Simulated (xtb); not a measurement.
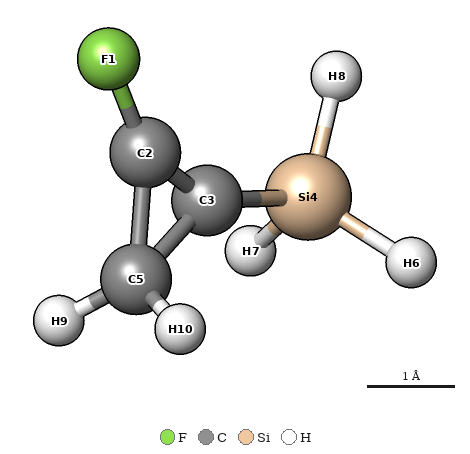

Figure 1. The structure (ball-and-stick view, seen at a tilt; atoms are numbered from 1 in the order of the input). Bond lengths as drawn: C–C 1.30 to 1.55 Å, C–F 1.32 Å, C–H 1.08 Å, C–Si 1.86 Å and H–Si 1.46 Å.

## Run report: C3H5FSi, energy and gradient calculation

C3H5FSi, multiplicity 3, SMILES FC1=C([SiH3])C1, computed with GFN1-xTB (xtb 6.7.1).

The geometry is that of the parent species in another charge or spin state. The geometry comes from this level: GFN2-xTB.

The input (mol.xyz)
```
10

F      1.39279000    -1.85249000     1.44041000
C      0.98768000    -0.76610000     0.81030000
C      0.09007000    -0.14611000     0.10334000
Si    -1.53645000    -0.03262000    -0.78750000
C      1.38148000     0.61375000     0.48237000
H     -2.30789000     1.05122000    -0.17699000
H     -1.25932000     0.26726000    -2.19321000
H     -2.22042000    -1.31640000    -0.64425000
H      2.13241000     0.79673000    -0.27849000
H      1.33967000     1.38476000     1.24402000
```

Hardware: 1 thread of Arm Neoverse V2, 128 GiB of memory available, shared host.

Command:
```bash
xtb mol.xyz --chrg 0 --uhf 2 --gfn 1 --grad > mol.out 2> xtb.err
```

Output
```
* xtb version 6.7.1
   ID    Z sym.   atoms
    1    9 F      1
    2    6 C      2, 3, 5
    3   14 Si     4
    4    1 H      6-10

           -------------------------------------------------
          |                Calculation Setup                |
           -------------------------------------------------

          program call               : xtb mol.xyz --chrg 0 --uhf 2 --gfn 1 --grad
          coordinate file            : mol.xyz
          omp threads                :                     1

           -------------------------------------------------
          |                 G F N 1 - x T B                 |
           -------------------------------------------------

      * Hamiltonian:
        H0-scaling (s, p, d)           1.850000    2.250000    2.000000
        zeta-weighting                 0.000000
      * Dispersion:
        s8                             2.400000
        a1                             0.630000
        a2                             5.000000
        s9                             0.000000
      * Repulsion:
        kExp                           1.500000
        rExp                           1.000000
      * Coulomb:
        alpha                          2.000000
        third order                    atomic
        anisotropic                    false
      * Halogen bond correction:
        rad-scale                      1.300000
        damping                        0.440000

          ...................................................
          :                      SETUP                      :
          :.................................................:
          :  # basis functions                  36          :
          :  # atomic orbitals                  35          :
          :  # shells                           21          :
          :  # electrons                        28          :
          :  # halogen bonds                     0          :
          :  max. iterations                   250          :
          :  Hamiltonian                  GFN1-xTB          :
          :  restarted?                      false          :
          :  GBSA solvation                  false          :
          :  PC potential                    false          :
          :  electronic temp.          300.0000000     K    :
          :  accuracy                    1.0000000          :
          :  -> integral cutoff          0.2500000E+02      :
          :  -> integral neglect         0.1000000E-07      :
          :  -> SCF convergence          0.1000000E-05 Eh   :
          :  -> wf. convergence          0.2000000E-04 e    :
          :  Broyden damping             0.4000000          :
          :  net charge                          0          :
          :  unpaired electrons                  2          :
          ...................................................

 iter      E             dE          RMSdq      gap      omega  full diag
   1    -15.8971650 -0.158972E+02  0.814E+00    0.62       0.0  T
   2    -15.9519372 -0.547722E-01  0.503E+00    2.30       1.0  T
   3    -15.9407413  0.111959E-01  0.139E+00    1.35       1.0  T
   4    -15.9587907 -0.180494E-01  0.202E-01    2.01       1.0  T
   5    -15.9589627 -0.171925E-03  0.337E-02    1.97       1.0  T
   6    -15.9589782 -0.155391E-04  0.957E-03    1.99       3.3  T
   7    -15.9589783 -0.115993E-06  0.281E-03    1.99      11.2  T
   8    -15.9589783 -0.635610E-08  0.706E-04    1.99      44.8  T
   9    -15.9589783 -0.652829E-09  0.195E-04    1.99     161.8  T
  10    -15.9589783 -0.366160E-10  0.647E-05    1.99     489.0  T

   *** convergence criteria satisfied after 10 iterations ***

         #    Occupation            Energy/Eh            Energy/eV
      -------------------------------------------------------------
         1        2.0000           -0.8764162             -23.8485
       ...           ...                  ...                  ...
         9        2.0000           -0.5228396             -14.2272
        10        2.0000           -0.5002214             -13.6117
        11        2.0000           -0.4759942             -12.9525
        12        2.0000           -0.4678595             -12.7311
        13        1.9998           -0.4502645             -12.2523
        14        1.0002           -0.4340597             -11.8114
        15        1.0000           -0.2702493              -7.3539 (HOMO)
        16                         -0.1971541              -5.3648 (LUMO)
        17                         -0.1879926              -5.1155
        18                         -0.1630626              -4.4372
        19                         -0.1451322              -3.9492
        20                         -0.1270179              -3.4563
       ...                                ...                  ...
        35                          1.3258902              36.0793
      -------------------------------------------------------------
                  HL-Gap            0.0730953 Eh            1.9890 eV
             Fermi-level           -0.3379319 Eh           -9.1956 eV

 transition dipole moment (au) for excitation:          14          15
     X       Y       Z
   1.1559  -0.5723   0.8234  total (au/Debye):    1.530   3.890
 dE (eV)             :    4.458
 oscillator strength :  0.36164E+00

 SCC (total)                   0 d,  0 h,  0 min,  0.008 sec
 SCC setup                      ...        0 min,  0.000 sec (  0.762%)
 Dispersion                     ...        0 min,  0.000 sec (  0.503%)
 classical contributions        ...        0 min,  0.000 sec (  0.074%)
 integral evaluation            ...        0 min,  0.001 sec ( 17.820%)
 iterations                     ...        0 min,  0.002 sec ( 27.812%)
 molecular gradient             ...        0 min,  0.002 sec ( 30.987%)
 printout                       ...        0 min,  0.002 sec ( 21.932%)

         :::::::::::::::::::::::::::::::::::::::::::::::::::::
         ::                     SUMMARY                     ::
         :::::::::::::::::::::::::::::::::::::::::::::::::::::
         :: total energy             -15.788454931769 Eh    ::
         :: gradient norm              0.262544267865 Eh/a0 ::
         :: HOMO-LUMO gap              1.989024316944 eV    ::
         ::.................................................::
         :: SCC energy               -15.958978323543 Eh    ::
         :: -> electrostatic           0.013894268954 Eh    ::
         :: repulsion energy           0.173567282251 Eh    ::
         :: dispersion energy         -0.003043890477 Eh    ::
         :: halogen bond corr.         0.000000000000 Eh    ::
         :: add. restraining           0.000000000000 Eh    ::
         :: total charge               0.000000000002 e     ::
         :::::::::::::::::::::::::::::::::::::::::::::::::::::

           -------------------------------------------------
          |                Property Printout                |
           -------------------------------------------------

    * Orbital Energies and Occupations

         #    Occupation            Energy/Eh            Energy/eV
      -------------------------------------------------------------
         1        2.0000           -0.8764162             -23.8485
       ...           ...                  ...                  ...
         3        2.0000           -0.6408304             -17.4379
         4        2.0000           -0.6356698             -17.2975
         5        2.0000           -0.6119966             -16.6533
         6        2.0000           -0.5938980             -16.1608
         7        2.0000           -0.5858261             -15.9411
         8        2.0000           -0.5570717             -15.1587
         9        2.0000           -0.5228396             -14.2272
        10        2.0000           -0.5002214             -13.6117
        11        2.0000           -0.4759942             -12.9525
        12        2.0000           -0.4678595             -12.7311
        13        1.9998           -0.4502645             -12.2523
        14        1.0002           -0.4340597             -11.8114
        15        1.0000           -0.2702493              -7.3539 (HOMO)
        16                         -0.1971541              -5.3648 (LUMO)
        17                         -0.1879926              -5.1155
        18                         -0.1630626              -4.4372
        19                         -0.1451322              -3.9492
        20                         -0.1270179              -3.4563
        21                         -0.0893179              -2.4305
        22                         -0.0647776              -1.7627
        23                         -0.0624052              -1.6981
        24                         -0.0601429              -1.6366
        25                         -0.0437090              -1.1894
        26                         -0.0018665              -0.0508
       ...                                ...                  ...
        35                          1.3258902              36.0793
      -------------------------------------------------------------
                  HL-Gap            0.0730953 Eh            1.9890 eV
             Fermi-level           -0.3379319 Eh           -9.1956 eV

  Mulliken/CM5 charges         n(s)   n(p)   n(d)
     1     -0.20079 -0.22266   1.831  5.370  0.000
     2      0.19786  0.21341   0.945  2.857  0.000
     3     -0.08148 -0.05096   1.157  2.925  0.000
     4      0.19461 -0.09811   1.275  1.925  0.605
     5     -0.07957 -0.17462   1.006  3.074  0.000
     6     -0.05877  0.02607   1.059  0.000  0.000
     7     -0.05871  0.02611   1.059  0.000  0.000
     8     -0.06543  0.01987   1.065  0.000  0.000
     9      0.07613  0.13044   0.924  0.000  0.000
    10      0.07614  0.13045   0.924  0.000  0.000

Wiberg/Mayer (AO) data.
largest (>0.10) Wiberg bond orders for each atom

 ---------------------------------------------------------------------------
     #   Z sym  total        # sym  WBO       # sym  WBO       # sym  WBO
 ---------------------------------------------------------------------------
     1   9      1.171 --     2      1.049
     2   6      3.294 --     1      1.049     3      1.047     5      1.030
     3   6      3.447 --     4      1.294     2      1.047     5      0.921
     4  14      4.219 --     3      1.294     8      0.935     6      0.902
                             7      0.902
     5   6      3.910 --     2      1.030     3      0.921     9      0.916
                            10      0.916
     6   1      0.992 --     4      0.902
     7   1      0.992 --     4      0.902
     8   1      0.990 --     4      0.935
     9   1      0.996 --     5      0.916
    10   1      0.996 --     5      0.916
 ---------------------------------------------------------------------------

Topologies differ in total number of bonds
Writing topology from bond orders to xtbtopo.mol

 dipole moment from electron density (au)
     X       Y       Z
   0.2520   0.7152  -0.1459  total (Debye):    1.963

           -------------------------------------------------
          | TOTAL ENERGY              -15.788454931769 Eh   |
          | GRADIENT NORM               0.262544267865 Eh/α |
          | HOMO-LUMO GAP               1.989024316944 eV   |
           -------------------------------------------------

------------------------------------------------------------------------
------------------------------------------------------------------------
 total:
 *  cpu-time:     0 d,  0 h,  0 min,  0.012 sec
 * ratio c/w:     1.000 speedup
 SCF:
 *  cpu-time:     0 d,  0 h,  0 min,  0.008 sec
 * ratio c/w:     1.000 speedup
```

Standard error
```
normal termination of xtb
```

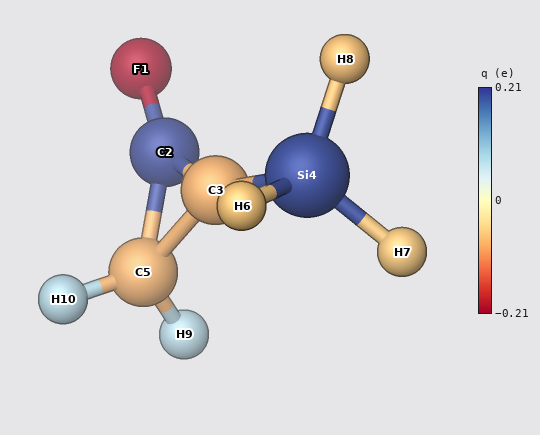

Figure 2. Mulliken charges, as the colour of each atom (ball-and-stick view, seen at a tilt; atoms are numbered from 1 in the order of the input). By element: F −0.20, C −0.08 to +0.20, Si +0.19 and H −0.07 to +0.08 e.

Key numbers

| quantity | value |
| --- | --- |
| outcome | converged |
| electrons treated | 28 |
| total energy | −15.788455 hartree |
| dispersion energy | −0.003044 hartree |
| basis functions | 36 |
| largest force | 9.891 eV/Å |
| dipole moment | 1.96 D |
| peak memory | 0.07 GiB |
